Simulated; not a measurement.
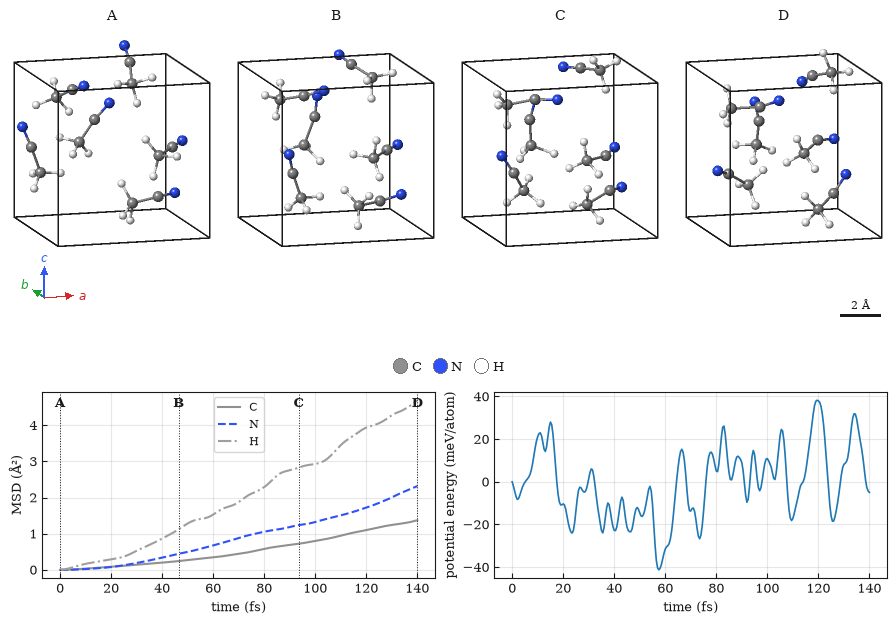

First-principles dynamics of a periodic cell with 6 CH3CN at 0.784 g/cm³, 140 fs long. It starts from the last geometry of an earlier run, with fresh velocities. Frames (A at 0 fs, B at 46 fs, C at 94 fs, D at 140 fs) and the history of the run. The picture is a ball-and-stick view of the simulation cell, seen slightly off an axis. Atoms that leave the cell re-enter on the other side.

Level of theory: DFT PBE, scalar-relativistic, plane waves, PAW. Run with plane-wave cutoff 420 eV; k-point mesh 1 × 1 × 1; Fermi-Dirac smearing 0.05 eV; Langevin thermostat (NVT); set temperature 1500 K; time step 0.5 fs; friction 0.005 per fs.

> What happens in this trajectory?

Root-mean-square distances from the starting positions over the second half, with the common drift of all atoms taken out: H 1.81 Å, N 1.22 Å, C 0.95 Å. The molecules turn and drift from their places. Over the second half the temperature averages 1312 K (spread ±182 K). The potential energy in the second half lies on average 6.0 meV per atom above the first frame.

Limits of the set-up: the periodic images lie only 8.1 Å apart, so the values are limited by the cell's size.

The run took 14 min on 1 thread of Arm Neoverse V1, on a shared host, peak memory 0.51 GiB.
